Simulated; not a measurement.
# Band gap in an electric field: Ga₂SSe three layers, AB

Runs of a Ga₂SSe three layers, AB, by PBE; each point is a run of its own.

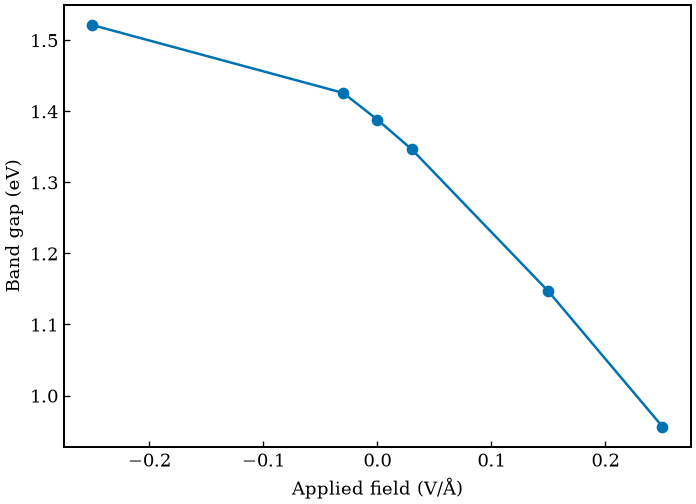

Without a field the gap is 1.39 eV; at 0.25 V/Å it is 0.96 eV.

| Applied field (V/Å) | Band gap (eV) |
| --- | --- |
| −0.25 | 1.52 |
| −0.03 | 1.43 |
| 0 | 1.39 |
| 0.03 | 1.35 |
| 0.15 | 1.15 |
| 0.25 | 0.956 |

Unless a measurement is named, the values are calculated.

Wall times in the study that this comes from, which may hold more runs than are used here (PBE-D3(BJ), Ga2SeS, 12 atoms, k-mesh 18×18×1, cutoff 420 eV), all on 4 threads of Intel Xeon Platinum 8488C (Sapphire Rapids), shared host:

| run | runs | wall time |
| --- | --- | --- |
| SCF, bands and DOS | 2 | 96 s to 1.9 min each |
| SCF and bands | 4 | 78 to 86 s each |
